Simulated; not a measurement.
# Molecular dynamics, with input and output: CH₄OZn (part 1 of 4)

CH₄OZn, computed with RKS B3LYP-D4/def2-SVP.

It belongs to a series of runs on one base structure; here: dynamics from the start. Figures and captions count atoms from 1; the log counts them from 0 in places.

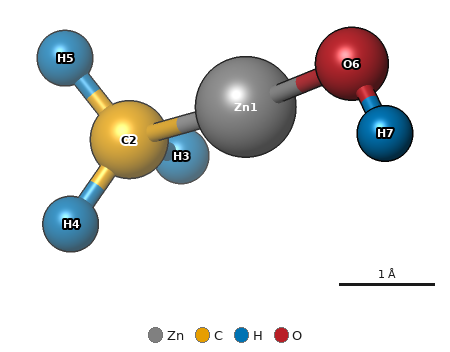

Fig. 1: The starting structure (ball-and-stick view, seen at a tilt; atoms are numbered from 1 in the order of the input). Sticks mark near contacts. Bond lengths as drawn: C–H 1.10 Å, C–Zn 1.94 Å, H–O 0.97 Å and O–Zn 1.78 Å.

The input:
```yaml
crystal:
  periodic: [false, false, false]
  atoms:
    - { symbol: Zn, position_ang: [0.021523, -0.085038, 0.030419] }
    - { symbol: C, position_ang: [-0.000141, -0.004206, 1.965109] }
    - { symbol: H, position_ang: [-0.987913, -0.288728, 2.361329] }
    - { symbol: H, position_ang: [0.75082, -0.684723, 2.39728] }
    - { symbol: H, position_ang: [0.226484, 1.016753, 2.312204] }
    - { symbol: O, position_ang: [0.004178, -0.024279, -1.752747] }
    - { symbol: H, position_ang: [0.239748, -0.847179, -2.199192] }
basis:
  gaussian: { orbitals: def2-SVP }
hamiltonian:
  xc: b3lyp
  dispersion: d4
md:
  timestep: 0.5
  n_steps: 250
  ensemble: nvt_nose_hoover
  temperature: 300.0
  initial_velocities: maxwell_boltzmann
  seed: 746890
  temperature_schedule:
    - { n_steps: 62, end_temperature: 300.0 }
    - { n_steps: 188, end_temperature: 600.0 }
```

Launched with:
```bash
dft run input.yaml --threads 2 --pin off --max-ram 3072MiB --backend cpu --events-out ev --progress --plain --runs-dir out
```

What the program printed:
```
Engine: dft, aarch64-unknown-linux-gnu
Functional definition: B3LYP
  parameter a0 = 0.2
  parameter ax = 0.72
  parameter ac = 0.81
  exchange = (1 - a0 - ax)*slater_x + ax*b88_x + a0*exact_x
  correlation = (1 - ac)*vwn_rpa_c + ac*lyp_c
837 factors; integrals over basis functions are off by at most 3.3e-4 eV
mean field evaluation 1: about -51549.0433 eV, gradient 7.9e1 eV
mean field evaluation 2: about -51513.3532 eV, gradient 1.5e2 eV
mean field evaluation 4: about -51561.0495 eV, gradient 1.1e1 eV
mean field evaluation 8: about -51561.3580 eV, gradient 2.2e-1 eV
mean field evaluation 16: about -51561.3582 eV, gradient 1.4e-5 eV
mean field -51561.35822808 eV, -1894.8449653381 hartree, gradient 1.4e-5 eV, S^2 0.000000; 0 other end points of the search recorded, 0 dependent functions left out
the calculation of the forces begins
reference -51561.35845796 eV, -1894.8449737862 hartree; 24, 24 occupied and 55, 55 virtual orbitals, 837 factors
md step     0: t =     0.00 fs  T =   300.0 K (target 300.0 K)  F+E_penalty+E_count = -51561.48837121 eV  E_kin = 0.193890 eV  conserved = -51561.29448121 eV  (27 SCF iters)
these checks for a lower state are left out or cut short: starts, cluster_reference, orbital_swaps, neighbouring_geometries, increment
837 factors; integrals over basis functions are off by at most 3.1e-4 eV
mean field -51561.35520174 eV, -1894.8448541220 hartree, gradient 1.2e-5 eV, S^2 0.000000; 0 other end points of the search recorded, 0 dependent functions left out
the calculation of the forces begins
reference -51561.35543172 eV, -1894.8448625737 hartree; 24, 24 occupied and 55, 55 virtual orbitals, 837 factors
md step     1: t =     0.50 fs  T =   295.3 K (target 300.0 K)  F+E_penalty+E_count = -51561.48529392 eV  E_kin = 0.190854 eV  conserved = -51561.29444014 eV  (31 SCF iters, 3 dispersion substeps)
[... from here on the SCF iterations and repeated set-up lines of each step are left out, up to the last step ...]
md step     2: t =     1.00 fs  T =   282.4 K (target 300.0 K)  F+E_penalty+E_count = -51561.47681581 eV  E_kin = 0.182518 eV  conserved = -51561.29429819 eV  (31 SCF iters, 3 dispersion substeps)
md step     3: t =     1.50 fs  T =   264.7 K (target 300.0 K)  F+E_penalty+E_count = -51561.46520577 eV  E_kin = 0.171107 eV  conserved = -51561.29409947 eV  (31 SCF iters, 3 dispersion substeps)
md step     4: t =     2.00 fs  T =   247.1 K (target 300.0 K)  F+E_penalty+E_count = -51561.45358934 eV  E_kin = 0.159673 eV  conserved = -51561.29391925 eV  (31 SCF iters, 3 dispersion substeps)
md step     5: t =     2.50 fs  T =   233.6 K (target 300.0 K)  F+E_penalty+E_count = -51561.44478671 eV  E_kin = 0.150961 eV  conserved = -51561.29383095 eV  (31 SCF iters, 3 dispersion substeps)
md step     6: t =     3.00 fs  T =   226.4 K (target 300.0 K)  F+E_penalty+E_count = -51561.44019243 eV  E_kin = 0.146334 eV  conserved = -51561.29386785 eV  (31 SCF iters, 3 dispersion substeps)
md step     7: t =     3.50 fs  T =   224.8 K (target 300.0 K)  F+E_penalty+E_count = -51561.43927197 eV  E_kin = 0.145284 eV  conserved = -51561.29400403 eV  (31 SCF iters, 3 dispersion substeps)
md step     8: t =     4.00 fs  T =   225.6 K (target 300.0 K)  F+E_penalty+E_count = -51561.43994968 eV  E_kin = 0.145803 eV  conserved = -51561.29417052 eV  (31 SCF iters, 3 dispersion substeps)
md step     9: t =     4.50 fs  T =   225.0 K (target 300.0 K)  F+E_penalty+E_count = -51561.43965203 eV  E_kin = 0.145392 eV  conserved = -51561.29429382 eV  (31 SCF iters, 3 dispersion substeps)
md step    10: t =     5.00 fs  T =   219.9 K (target 300.0 K)  F+E_penalty+E_count = -51561.43643488 eV  E_kin = 0.142150 eV  conserved = -51561.29433003 eV  (31 SCF iters, 3 dispersion substeps)
md step    11: t =     5.50 fs  T =   209.6 K (target 300.0 K)  F+E_penalty+E_count = -51561.42967920 eV  E_kin = 0.135461 eV  conserved = -51561.29427598 eV  (31 SCF iters, 3 dispersion substeps)
md step    12: t =     6.00 fs  T =   195.1 K (target 300.0 K)  F+E_penalty+E_count = -51561.42016677 eV  E_kin = 0.126079 eV  conserved = -51561.29415994 eV  (31 SCF iters, 3 dispersion substeps)
md step    13: t =     6.50 fs  T =   179.1 K (target 300.0 K)  F+E_penalty+E_count = -51561.40966394 eV  E_kin = 0.115728 eV  conserved = -51561.29402295 eV  (31 SCF iters, 3 dispersion substeps)
md step    14: t =     7.00 fs  T =   164.8 K (target 300.0 K)  F+E_penalty+E_count = -51561.40028631 eV  E_kin = 0.106486 eV  conserved = -51561.29390367 eV  (31 SCF iters, 3 dispersion substeps)
md step    15: t =     7.50 fs  T =   155.0 K (target 300.0 K)  F+E_penalty+E_count = -51561.39388762 eV  E_kin = 0.100179 eV  conserved = -51561.29382923 eV  (31 SCF iters, 3 dispersion substeps)
md step    16: t =     8.00 fs  T =   151.5 K (target 300.0 K)  F+E_penalty+E_count = -51561.39161869 eV  E_kin = 0.097945 eV  conserved = -51561.29381339 eV  (32 SCF iters, 3 dispersion substeps)
md step    17: t =     8.50 fs  T =   154.7 K (target 300.0 K)  F+E_penalty+E_count = -51561.39370041 eV  E_kin = 0.100004 eV  conserved = -51561.29385766 eV  (27 SCF iters, 3 dispersion substeps)
md step    18: t =     9.00 fs  T =   163.4 K (target 300.0 K)  F+E_penalty+E_count = -51561.39939672 eV  E_kin = 0.105629 eV  conserved = -51561.29395354 eV  (31 SCF iters, 3 dispersion substeps)
md step    19: t =     9.50 fs  T =   175.3 K (target 300.0 K)  F+E_penalty+E_count = -51561.40715647 eV  E_kin = 0.113288 eV  conserved = -51561.29408334 eV  (31 SCF iters, 3 dispersion substeps)
md step    20: t =    10.00 fs  T =   187.1 K (target 300.0 K)  F+E_penalty+E_count = -51561.41490925 eV  E_kin = 0.120938 eV  conserved = -51561.29421960 eV  (31 SCF iters, 3 dispersion substeps)
md step    21: t =    10.50 fs  T =   195.7 K (target 300.0 K)  F+E_penalty+E_count = -51561.42051535 eV  E_kin = 0.126475 eV  conserved = -51561.29432609 eV  (31 SCF iters, 3 dispersion substeps)
md step    22: t =    11.00 fs  T =   198.5 K (target 300.0 K)  F+E_penalty+E_count = -51561.42234143 eV  E_kin = 0.128303 eV  conserved = -51561.29436519 eV  (31 SCF iters, 3 dispersion substeps)
md step    23: t =    11.50 fs  T =   194.8 K (target 300.0 K)  F+E_penalty+E_count = -51561.41983768 eV  E_kin = 0.125894 eV  conserved = -51561.29431352 eV  (31 SCF iters, 3 dispersion substeps)
md step    24: t =    12.00 fs  T =   185.8 K (target 300.0 K)  F+E_penalty+E_count = -51561.41387570 eV  E_kin = 0.120110 eV  conserved = -51561.29417987 eV  (31 SCF iters, 3 dispersion substeps)
md step    25: t =    12.50 fs  T =   174.9 K (target 300.0 K)  F+E_penalty+E_count = -51561.40658577 eV  E_kin = 0.113032 eV  conserved = -51561.29401175 eV  (32 SCF iters, 3 dispersion substeps)
md step    26: t =    13.00 fs  T =   165.9 K (target 300.0 K)  F+E_penalty+E_count = -51561.40061133 eV  E_kin = 0.107233 eV  conserved = -51561.29387921 eV  (32 SCF iters, 3 dispersion substeps)
md step    27: t =    13.50 fs  T =   162.1 K (target 300.0 K)  F+E_penalty+E_count = -51561.39803523 eV  E_kin = 0.104741 eV  conserved = -51561.29383993 eV  (31 SCF iters, 3 dispersion substeps)
md step    28: t =    14.00 fs  T =   164.3 K (target 300.0 K)  F+E_penalty+E_count = -51561.39949858 eV  E_kin = 0.106183 eV  conserved = -51561.29390768 eV  (32 SCF iters, 3 dispersion substeps)
md step    29: t =    14.50 fs  T =   171.1 K (target 300.0 K)  F+E_penalty+E_count = -51561.40397999 eV  E_kin = 0.110576 eV  conserved = -51561.29404659 eV  (32 SCF iters, 3 dispersion substeps)
md step    30: t =    15.00 fs  T =   179.2 K (target 300.0 K)  F+E_penalty+E_count = -51561.40932561 eV  E_kin = 0.115830 eV  conserved = -51561.29419378 eV  (31 SCF iters, 3 dispersion substeps)
md step    31: t =    15.50 fs  T =   185.2 K (target 300.0 K)  F+E_penalty+E_count = -51561.41320391 eV  E_kin = 0.119670 eV  conserved = -51561.29429160 eV  (31 SCF iters, 3 dispersion substeps)
md step    32: t =    16.00 fs  T =   186.5 K (target 300.0 K)  F+E_penalty+E_count = -51561.41400350 eV  E_kin = 0.120515 eV  conserved = -51561.29430963 eV  (31 SCF iters, 3 dispersion substeps)
md step    33: t =    16.50 fs  T =   182.5 K (target 300.0 K)  F+E_penalty+E_count = -51561.41133585 eV  E_kin = 0.117974 eV  conserved = -51561.29424785 eV  (31 SCF iters, 3 dispersion substeps)
md step    34: t =    17.00 fs  T =   174.7 K (target 300.0 K)  F+E_penalty+E_count = -51561.40606509 eV  E_kin = 0.112888 eV  conserved = -51561.29412948 eV  (32 SCF iters, 3 dispersion substeps)
md step    35: t =    17.50 fs  T =   165.5 K (target 300.0 K)  F+E_penalty+E_count = -51561.39996500 eV  E_kin = 0.106991 eV  conserved = -51561.29399029 eV  (27 SCF iters, 3 dispersion substeps)
md step    36: t =    18.00 fs  T =   158.4 K (target 300.0 K)  F+E_penalty+E_count = -51561.39516398 eV  E_kin = 0.102376 eV  conserved = -51561.29386905 eV  (32 SCF iters, 3 dispersion substeps)
md step    37: t =    18.50 fs  T =   156.1 K (target 300.0 K)  F+E_penalty+E_count = -51561.39353267 eV  E_kin = 0.100879 eV  conserved = -51561.29379901 eV  (31 SCF iters, 3 dispersion substeps)
md step    38: t =    19.00 fs  T =   160.2 K (target 300.0 K)  F+E_penalty+E_count = -51561.39615435 eV  E_kin = 0.103566 eV  conserved = -51561.29380066 eV  (32 SCF iters, 3 dispersion substeps)
md step    39: t =    19.50 fs  T =   170.8 K (target 300.0 K)  F+E_penalty+E_count = -51561.40300216 eV  E_kin = 0.110412 eV  conserved = -51561.29387554 eV  (31 SCF iters, 3 dispersion substeps)
md step    40: t =    20.00 fs  T =   186.1 K (target 300.0 K)  F+E_penalty+E_count = -51561.41291396 eV  E_kin = 0.120276 eV  conserved = -51561.29400544 eV  (32 SCF iters, 3 dispersion substeps)
md step    41: t =    20.50 fs  T =   203.0 K (target 300.0 K)  F+E_penalty+E_count = -51561.42388164 eV  E_kin = 0.131184 eV  conserved = -51561.29415622 eV  (31 SCF iters, 3 dispersion substeps)
md step    42: t =    21.00 fs  T =   218.0 K (target 300.0 K)  F+E_penalty+E_count = -51561.43359172 eV  E_kin = 0.140865 eV  conserved = -51561.29428572 eV  (32 SCF iters, 3 dispersion substeps)
md step    43: t =    21.50 fs  T =   228.1 K (target 300.0 K)  F+E_penalty+E_count = -51561.44008760 eV  E_kin = 0.147402 eV  conserved = -51561.29435428 eV  (31 SCF iters, 3 dispersion substeps)
md step    44: t =    22.00 fs  T =   231.8 K (target 300.0 K)  F+E_penalty+E_count = -51561.44238372 eV  E_kin = 0.149830 eV  conserved = -51561.29433671 eV  (30 SCF iters, 3 dispersion substeps)
md step    45: t =    22.50 fs  T =   229.8 K (target 300.0 K)  F+E_penalty+E_count = -51561.44083888 eV  E_kin = 0.148504 eV  conserved = -51561.29423453 eV  (31 SCF iters, 3 dispersion substeps)
md step    46: t =    23.00 fs  T =   224.4 K (target 300.0 K)  F+E_penalty+E_count = -51561.43710563 eV  E_kin = 0.145039 eV  conserved = -51561.29408272 eV  (31 SCF iters, 3 dispersion substeps)
md step    47: t =    23.50 fs  T =   219.3 K (target 300.0 K)  F+E_penalty+E_count = -51561.43356718 eV  E_kin = 0.141757 eV  conserved = -51561.29394260 eV  (30 SCF iters, 3 dispersion substeps)
md step    48: t =    24.00 fs  T =   217.8 K (target 300.0 K)  F+E_penalty+E_count = -51561.43238774 eV  E_kin = 0.140759 eV  conserved = -51561.29387714 eV  (31 SCF iters, 3 dispersion substeps)
md step    49: t =    24.50 fs  T =   221.3 K (target 300.0 K)  F+E_penalty+E_count = -51561.43455749 eV  E_kin = 0.143006 eV  conserved = -51561.29391835 eV  (32 SCF iters, 3 dispersion substeps)
md step    50: t =    25.00 fs  T =   228.8 K (target 300.0 K)  F+E_penalty+E_count = -51561.43941543 eV  E_kin = 0.147858 eV  conserved = -51561.29404841 eV  (32 SCF iters, 3 dispersion substeps)
md step    51: t =    25.50 fs  T =   237.3 K (target 300.0 K)  F+E_penalty+E_count = -51561.44492627 eV  E_kin = 0.153339 eV  conserved = -51561.29420868 eV  (31 SCF iters, 3 dispersion substeps)
md step    52: t =    26.00 fs  T =   242.9 K (target 300.0 K)  F+E_penalty+E_count = -51561.44857308 eV  E_kin = 0.156999 eV  conserved = -51561.29433161 eV  (31 SCF iters, 3 dispersion substeps)
md step    53: t =    26.50 fs  T =   242.8 K (target 300.0 K)  F+E_penalty+E_count = -51561.44839465 eV  E_kin = 0.156918 eV  conserved = -51561.29437299 eV  (28 SCF iters, 3 dispersion substeps)
md step    54: t =    27.00 fs  T =   235.8 K (target 300.0 K)  F+E_penalty+E_count = -51561.44368167 eV  E_kin = 0.152390 eV  conserved = -51561.29432633 eV  (31 SCF iters, 3 dispersion substeps)
md step    55: t =    27.50 fs  T =   222.9 K (target 300.0 K)  F+E_penalty+E_count = -51561.43510315 eV  E_kin = 0.144057 eV  conserved = -51561.29421649 eV  (31 SCF iters, 3 dispersion substeps)
md step    56: t =    28.00 fs  T =   206.7 K (target 300.0 K)  F+E_penalty+E_count = -51561.42434383 eV  E_kin = 0.133560 eV  conserved = -51561.29408240 eV  (31 SCF iters, 3 dispersion substeps)
md step    57: t =    28.50 fs  T =   190.3 K (target 300.0 K)  F+E_penalty+E_count = -51561.41350617 eV  E_kin = 0.122964 eV  conserved = -51561.29396093 eV  (31 SCF iters, 3 dispersion substeps)
md step    58: t =    29.00 fs  T =   176.7 K (target 300.0 K)  F+E_penalty+E_count = -51561.40452644 eV  E_kin = 0.114181 eV  conserved = -51561.29387806 eV  (31 SCF iters, 3 dispersion substeps)
md step    59: t =    29.50 fs  T =   167.9 K (target 300.0 K)  F+E_penalty+E_count = -51561.39874848 eV  E_kin = 0.108543 eV  conserved = -51561.29384764 eV  (31 SCF iters, 3 dispersion substeps)
md step    60: t =    30.00 fs  T =   164.9 K (target 300.0 K)  F+E_penalty+E_count = -51561.39668872 eV  E_kin = 0.106565 eV  conserved = -51561.29387318 eV  (32 SCF iters, 3 dispersion substeps)
md step    61: t =    30.50 fs  T =   166.9 K (target 300.0 K)  F+E_penalty+E_count = -51561.39797239 eV  E_kin = 0.107884 eV  conserved = -51561.29394902 eV  (31 SCF iters, 3 dispersion substeps)
md step    62: t =    31.00 fs  T =   172.3 K (target 300.0 K)  F+E_penalty+E_count = -51561.40142332 eV  E_kin = 0.111339 eV  conserved = -51561.29406009 eV  (31 SCF iters, 3 dispersion substeps)
md step    63: t =    31.50 fs  T =   178.3 K (target 300.8 K)  F+E_penalty+E_count = -51561.40530997 eV  E_kin = 0.115226 eV  conserved = -51561.29418135 eV  (32 SCF iters, 3 dispersion substeps)
md step    64: t =    32.00 fs  T =   182.1 K (target 302.4 K)  F+E_penalty+E_count = -51561.40775230 eV  E_kin = 0.117699 eV  conserved = -51561.29427920 eV  (31 SCF iters, 3 dispersion substeps)
md step    65: t =    32.50 fs  T =   181.5 K (target 304.0 K)  F+E_penalty+E_count = -51561.40725355 eV  E_kin = 0.117292 eV  conserved = -51561.29431895 eV  (31 SCF iters, 3 dispersion substeps)
md step    66: t =    33.00 fs  T =   175.5 K (target 305.6 K)  F+E_penalty+E_count = -51561.40323485 eV  E_kin = 0.113445 eV  conserved = -51561.29427821 eV  (32 SCF iters, 3 dispersion substeps)
md step    67: t =    33.50 fs  T =   165.3 K (target 307.2 K)  F+E_penalty+E_count = -51561.39636389 eV  E_kin = 0.106819 eV  conserved = -51561.29416223 eV  (32 SCF iters, 3 dispersion substeps)
md step    68: t =    34.00 fs  T =   153.5 K (target 308.8 K)  F+E_penalty+E_count = -51561.38845328 eV  E_kin = 0.099182 eV  conserved = -51561.29401050 eV  (31 SCF iters, 3 dispersion substeps)
md step    69: t =    34.50 fs  T =   143.6 K (target 310.4 K)  F+E_penalty+E_count = -51561.38184152 eV  E_kin = 0.092813 eV  conserved = -51561.29388514 eV  (25 SCF iters, 3 dispersion substeps)
md step    70: t =    35.00 fs  T =   138.6 K (target 312.0 K)  F+E_penalty+E_count = -51561.37844462 eV  E_kin = 0.089573 eV  conserved = -51561.29384162 eV  (24 SCF iters, 3 dispersion substeps)
md step    71: t =    35.50 fs  T =   139.4 K (target 313.6 K)  F+E_penalty+E_count = -51561.37891643 eV  E_kin = 0.090102 eV  conserved = -51561.29389884 eV  (25 SCF iters, 3 dispersion substeps)
md step    72: t =    36.00 fs  T =   144.7 K (target 315.2 K)  F+E_penalty+E_count = -51561.38236073 eV  E_kin = 0.093536 eV  conserved = -51561.29402932 eV  (27 SCF iters, 3 dispersion substeps)
md step    73: t =    36.50 fs  T =   151.5 K (target 316.8 K)  F+E_penalty+E_count = -51561.38674244 eV  E_kin = 0.097899 eV  conserved = -51561.29417573 eV  (31 SCF iters, 3 dispersion substeps)
md step    74: t =    37.00 fs  T =   156.2 K (target 318.4 K)  F+E_penalty+E_count = -51561.38975889 eV  E_kin = 0.100946 eV  conserved = -51561.29428043 eV  (32 SCF iters, 3 dispersion substeps)
md step    75: t =    37.50 fs  T =   156.3 K (target 319.9 K)  F+E_penalty+E_count = -51561.38973261 eV  E_kin = 0.101032 eV  conserved = -51561.29430882 eV  (32 SCF iters, 3 dispersion substeps)
md step    76: t =    38.00 fs  T =   151.1 K (target 321.5 K)  F+E_penalty+E_count = -51561.38616587 eV  E_kin = 0.097658 eV  conserved = -51561.29425713 eV  (31 SCF iters, 3 dispersion substeps)
```

Run time: the B3LYP-D4/def2-SVP dynamics run behind this (7 atoms in its input) took 5.6 min on 2 threads of Arm Neoverse V2, with a peak memory of 0.15 GiB. The host was shared, and the program was a development build.
